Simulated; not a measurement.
# CsK3: a trial structure relaxed

Where does CsK3 go from the start given, A15 type (Pm-3n, No. 223)?

Method: DFT PBE, scalar-relativistic, plane waves, PAW.

## Step 1: Starting point

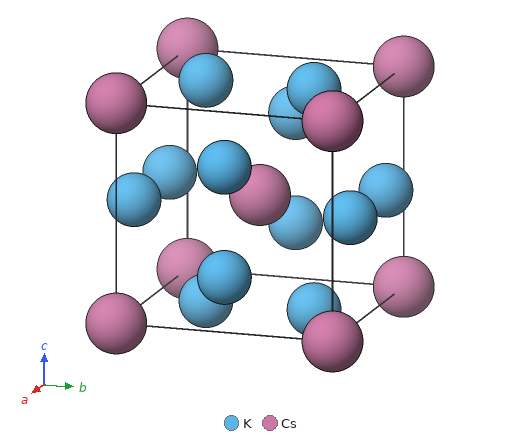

The starting structure, seen slightly off an axis (potassium blue, caesium pink). Atoms on the faces are drawn again on the opposite ones.

Coordinates:

```
K Cs
1.0
     7.96706    0.00000    0.00000
     0.00000    7.96706    0.00000
     0.00000    0.00000    7.96706
K Cs
6 2
Direct
  0.00000 0.50000 0.25000
  0.00000 0.50000 0.75000
  0.25000 0.00000 0.50000
  0.75000 0.00000 0.50000
  0.50000 0.75000 0.00000
  0.50000 0.25000 0.00000
  0.00000 0.00000 0.00000
  0.50000 0.50000 0.50000
```

## Step 2: A first look at the start

Contents of input.yaml:

```yaml
crystal:
  lattice:
    - [7.967056297, 0.0, 0.0]
    - [0.0, 7.967056297, 0.0]
    - [0.0, 0.0, 7.967056297]
  atoms:
    - { symbol: K, position: [0.0, 0.5, 0.25] }
    - { symbol: K, position: [0.0, 0.5, 0.75] }
    - { symbol: K, position: [0.25, 0.0, 0.5] }
    - { symbol: K, position: [0.75, 0.0, 0.5] }
    - { symbol: K, position: [0.5, 0.75, 0.0] }
    - { symbol: K, position: [0.5, 0.25, 0.0] }
    - { symbol: Cs, position: [0.0, 0.0, 0.0] }
    - { symbol: Cs, position: [0.5, 0.5, 0.5] }
basis:
  ecutwfc: 420
kpoints:
  mp_grid: { grid: [2, 2, 2] }
hamiltonian:
  xc: pbe
scf:
  occupations: { method: gaussian, width: 0.1 }
  lower_state_search: "off"
output:
  forces: true
  stress: true
  eigenvalues: true
```

The run is started by

```console
$ dft run input.yaml --threads 1 --pin off --max-ram 2560MiB --backend cpu --events-out ev --progress --plain --runs-dir out
```

Output, cut to the lines that bear on the results:

```text
[...]
SCF converged after 7 iterations
Free energy (F): -20567.557414 eV
[...]
E sigma→0 (E₀):  -20567.529968 eV
Entropy (-TS):   -0.054892 eV (-6.862 meV/atom)
Fermi energy:    3.534768 eV
[...]
--- Forces (eV/Å), atoms counted from 1 ---
  atom   1  K      0.00000000    -0.00000000     0.00000000
  atom   2  K      0.00000000    -0.00000000    -0.00000000
  atom   3  K      0.00000000    -0.00000000     0.00000000
  atom   4  K      0.00000000    -0.00000000     0.00000000
  atom   5  K      0.00000000    -0.00000000    -0.00000000
  atom   6  K      0.00000000    -0.00000000     0.00000000
  atom   7  Cs     0.00000000    -0.00000000     0.00000000
  atom   8  Cs    -0.00000000     0.00000000     0.00000000
[...]
--- Stress (GPa, compression-positive) ---
        1.360709       0.000000       0.000000
        0.000000       1.360709       0.000000
        0.000000       0.000000       1.360709
  P = ⅓ Tr σ = 1.3607 GPa (13.607 kbar)
--- Band table (eV) ---
[...]
```

Run time: 5.2 s. Hardware: 1 thread of Arm Neoverse V2, shared host; peak memory 0.56 GiB.

From the probe: pressure 1.4 GPa, largest force 0.00 eV/Å, gap on this mesh none (metal). The gap decides the next run's mesh: 6×6×6 points.

(Continued in part 2 of 4.)
